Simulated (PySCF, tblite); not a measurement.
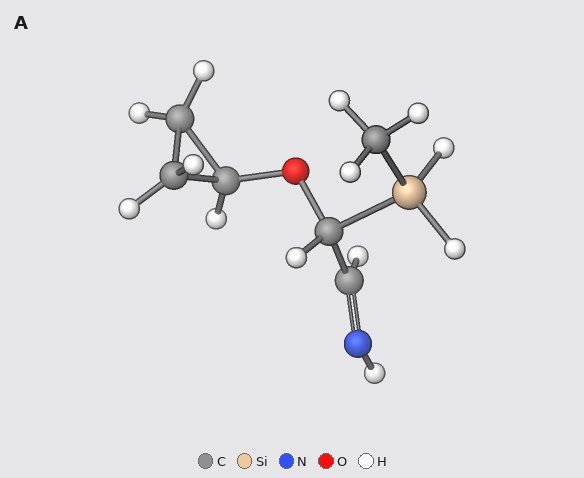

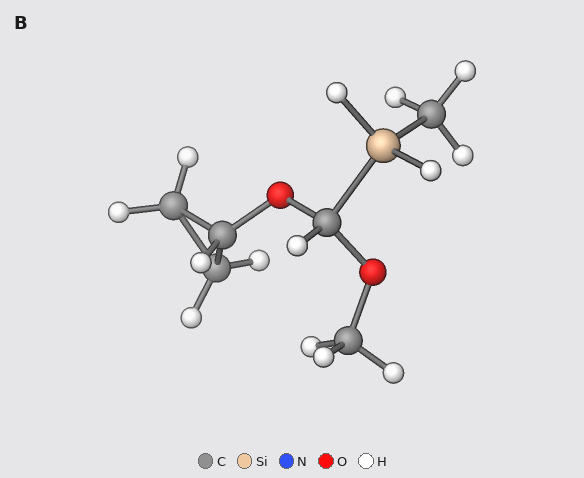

Two related species, optimised with GFN2-xTB; properties computed with PySCF 2.14.0. Both: charge 0, singlet.

> What are A and B?

A is C6H13NOSi ([H]/N=C/[C@H](OC1CC1)[SiH2]C), B is C6H14O2Si (CO[C@H](OC1CC1)[SiH2]C).

Compare them. With PBE0/pcSseg-1: dipole moment (D), HOMO–LUMO gap (eV), HOMO energy (Kohn–Sham orbital) (eV), shielding of Si (ppm), Hirshfeld charge of Si (e), IAO charge of Si (e). With GFN2-xTB: mean Si–C length (Å), mean Si–H length (Å).

| quantity | A | B |
| --- | --- | --- |
| dipole moment (D) | 1.14 | 1.95 |
| HOMO–LUMO gap (eV) | 6.93 | 8.38 |
| HOMO energy (Kohn–Sham orbital) (eV) | −7.18 | −7.09 |
| shielding of Si (ppm) | 383.9 | 391.2 |
| Hirshfeld charge of Si (e) | 0.34 | 0.33 |
| IAO charge of Si (e) | 0.79 | 0.79 |
| mean Si–C length (Å) | 1.913 | 1.905 |
| mean Si–H length (Å) | 1.466 | 1.468 |

Each is one conformer, and GFN2-xTB frequency runs at these geometries show minima.

The geometry is semi-empirical. Around Si such bond lengths and angles can be off by a tenth of an ångström or more and by several degrees, and values that hang on the shape move with them.

Wall time of the runs with 22 to 23 atoms in the input: PBE0/pcSseg-1 NMR shielding in PySCF (2 runs), 87 to 88 s each. They ran on one thread of Arm Neoverse N1. Each time covers all that its run computed. The hosts were shared, so the times are rough.
